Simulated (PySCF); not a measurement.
# Run report: C4H10O3Si, NMR shielding calculation

System: C4H10O3Si, SMILES CO[SiH](OC)C(C)=O.
Method: GIAO PBE0/pcSseg-1 NMR shielding, non-relativistic, gas phase (PySCF 2.14.0).

The geometry comes from this level: GFN2-xTB. Figures and captions count atoms from 1; the log counts them from 0 in places.

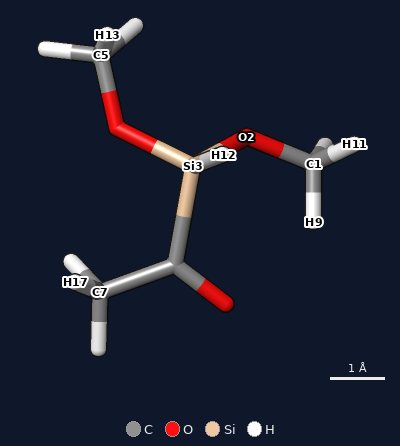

**Figure 1.** The input geometry (stick view, seen at a tilt; atoms are numbered from 1 in the order of the input).

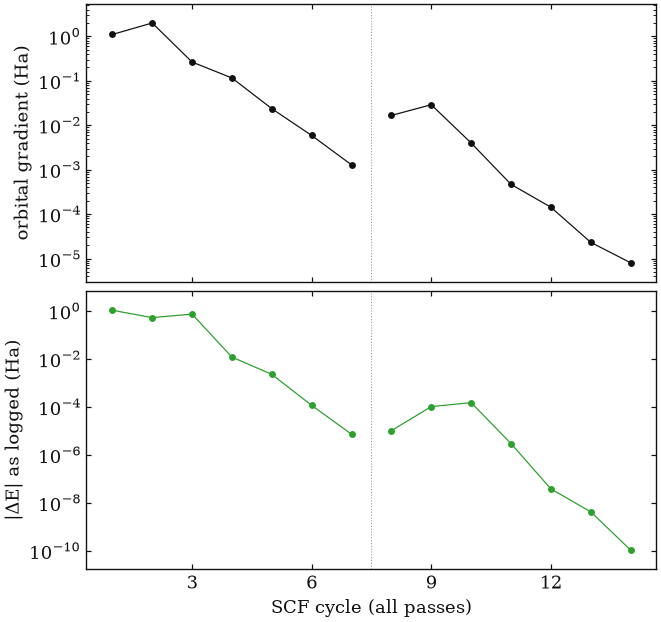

**Figure 2.** Convergence of the self-consistent field: orbital gradient and size of the energy change against the SCF cycle. The dotted line marks the change from a coarse to the final integration grid. The first 7 cycles use a coarse grid, the final grid takes over at cycle 8, and the field converges after 14 cycles in all.

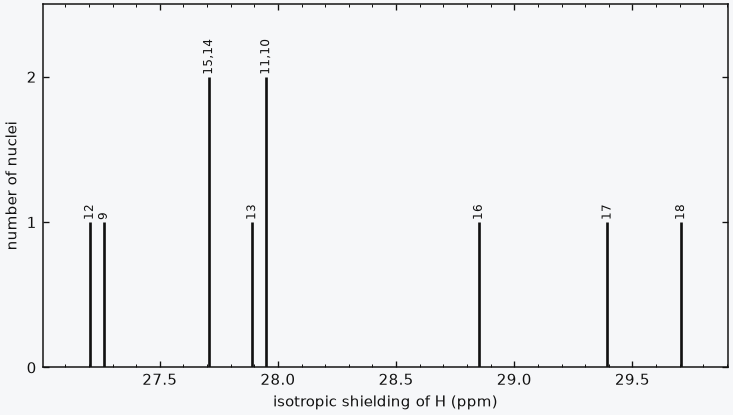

**Figure 3.** Isotropic shieldings of the hydrogen nuclei in this fixed geometry, labelled by atom number; shielding grows to the right, so chemical shift grows to the left. The least shielded is H12 (27.2 ppm), the most shielded H18 (29.7 ppm).

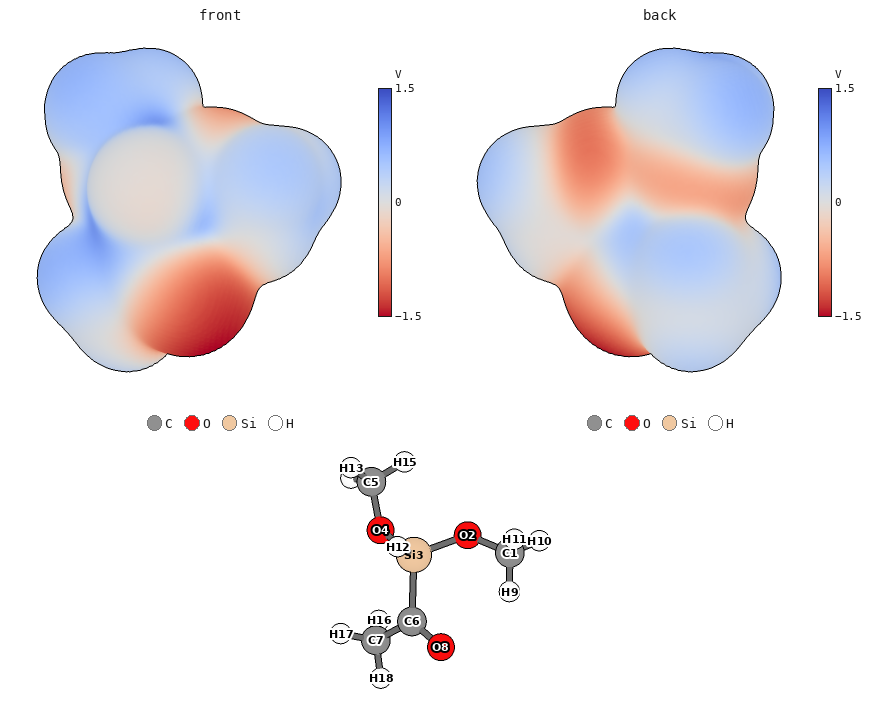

**Figure 4.** The molecular electrostatic potential painted on the density surface at 0.001 e/bohr³, seen at a tilt and from behind; red is negative and blue positive. The bare structure is drawn below in the same view.

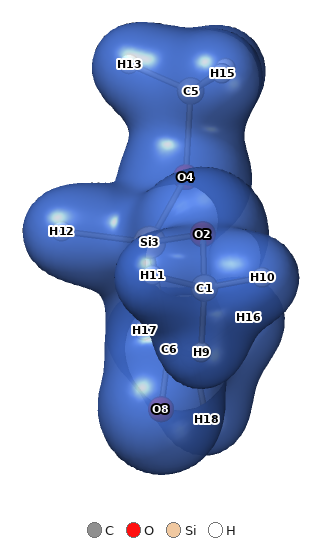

**Figure 5.** Isosurface of the total electron density at 0.2 e/Å³ (blue), seen at an oblique angle. At this value the surface is in one piece. On the grid the lowest density along these lines, outside the cores, is 2.8 e/Å³ (C–O, 1.21 Å), 1.8 e/Å³ (C–C, 1.50 Å), 1 e/Å³ (Si–O, 1.61 Å) and 0.8 e/Å³ (C–Si, 1.92 Å).

These pictures come from the run below.

Input file
```
{"job": {"kind": "nmr", "xc": "PBE0", "basis": "pcSseg-1"}, "charge": 0, "multiplicity": 1}
C     -1.190942     2.430332     0.092023
O     -1.194449     1.081252    -0.297310
Si    -0.254210    -0.124401     0.243412
O     -0.416391    -1.378048    -0.757852
C     -1.578951    -2.092232    -1.073752
C      1.589225     0.384458     0.097434
C      2.567327    -0.521456    -0.590674
O      1.919774     1.456587     0.561790
H     -0.172732     2.779584     0.266521
H     -1.647477     3.009136    -0.711215
H     -1.771729     2.557997     1.007728
H     -0.581903    -0.445374     1.635768
H     -1.930018    -2.648955    -0.202588
H     -1.335155    -2.789853    -1.875351
H     -2.369224    -1.417186    -1.402605
H      2.188323    -0.753566    -1.582745
H      2.616004    -1.454521    -0.033876
H      3.553767    -0.067438    -0.653125
```

The first line tells a small driver script what to run in PySCF; the rest is the geometry in Å.

Command:
```bash
OMP_NUM_THREADS=1 python <driver script> task.json out
```

What the program printed
```
coarse grid: 15432 points
cycle   1  E = -672.7474613051  dE =  1.082e+00  |g| = 1.108e+00  |ddm| = 3.703e+00
cycle   2  E = -672.2118663678  dE =  5.356e-01  |g| = 2.009e+00  |ddm| = 2.423e+00
cycle   3  E = -672.9600383100  dE = -7.482e-01  |g| = 2.653e-01  |ddm| = 1.796e+00
cycle   4  E = -672.9720787992  dE = -1.204e-02  |g| = 1.162e-01  |ddm| = 2.560e-01
cycle   5  E = -672.9743736801  dE = -2.295e-03  |g| = 2.366e-02  |ddm| = 9.033e-02
cycle   6  E = -672.9744906621  dE = -1.170e-04  |g| = 5.898e-03  |ddm| = 2.107e-02
cycle   7  E = -672.9744979593  dE = -7.297e-06  |g| = 1.285e-03  |ddm| = 5.314e-03
final grid: 144104 points
cycle   8  E = -673.0527108904  dE = -1.030e-05  |g| = 1.666e-02  |ddm| = 2.298e-02
cycle   9  E = -673.0526070779  dE =  1.038e-04  |g| = 2.904e-02  |ddm| = 2.772e-02
cycle  10  E = -673.0527592957  dE = -1.522e-04  |g| = 3.995e-03  |ddm| = 1.952e-02
cycle  11  E = -673.0527622921  dE = -2.996e-06  |g| = 4.686e-04  |ddm| = 2.603e-03
cycle  12  E = -673.0527623305  dE = -3.834e-08  |g| = 1.432e-04  |ddm| = 4.681e-04
cycle  13  E = -673.0527623347  dE = -4.243e-09  |g| = 2.319e-05  |ddm| = 1.330e-04
cycle  14  E = -673.0527623348  dE = -1.078e-10  |g| = 8.039e-06  |ddm| = 3.074e-05
converged SCF energy = -673.0527623348

GIAO shielding tensors (ppm)
atom      isotropic    diamagn.    paramagn.     s11        s22        s33       span
  0 C      134.410     243.540    -109.130    107.450    110.020    185.761     78.311
  1 O      322.480     401.440     -78.960    289.300    318.810    359.332     70.032
  2 Si     415.829     884.985    -469.156    369.993    408.900    468.593     98.599
  3 O      310.652     401.616     -90.964    235.897    339.542    356.518    120.621
  4 C      134.172     241.887    -107.715    107.322    110.197    184.997     77.674
  5 C      -62.443     259.697    -322.140   -172.165   -111.716     96.553    268.718
  6 C      146.942     252.276    -105.334    114.876    137.526    188.424     73.548
  7 O     -490.798     401.050    -891.848  -1331.292   -497.203    356.101   1687.393
  8 H       27.263      30.334      -3.071     21.662     26.872     33.256     11.594
  9 H       27.953      28.416      -0.463     23.597     25.862     34.399     10.802
 10 H       27.947      28.960      -1.014     23.782     25.586     34.473     10.691
 11 H       27.204      32.625      -5.421     23.812     25.795     32.004      8.192
 12 H       27.891      28.530      -0.639     23.954     25.471     34.248     10.294
 13 H       27.720      27.830      -0.110     23.351     25.656     34.152     10.800
 14 H       27.696      29.126      -1.430     22.769     26.574     33.745     10.976
 15 H       28.850      31.322      -2.472     25.419     30.415     30.716      5.296
 16 H       29.394      30.400      -1.006     26.370     29.846     31.968      5.598
 17 H       29.705      28.757       0.949     27.071     27.655     34.390      7.319
```

Key numbers

| quantity | value |
| --- | --- |
| outcome | converged |
| total energy | −673.052762 hartree |
| HOMO | −6.56 eV |
| LUMO | −0.94 eV |
| dipole moment | 2.31 D |
| isotropic shielding, C | −62.4 to 146.9 ppm |
| isotropic shielding, O | −490.8 to 322.5 ppm |
| isotropic shielding, Si | 415.8 ppm |
| isotropic shielding, H | 27.2 to 29.7 ppm |
| hardware | 1 CPU thread, shared host |
| wall time | 30 s |
| peak memory | 0.86 GiB |

Hardware: one thread of Arm Neoverse V2. The machine was shared with other jobs.
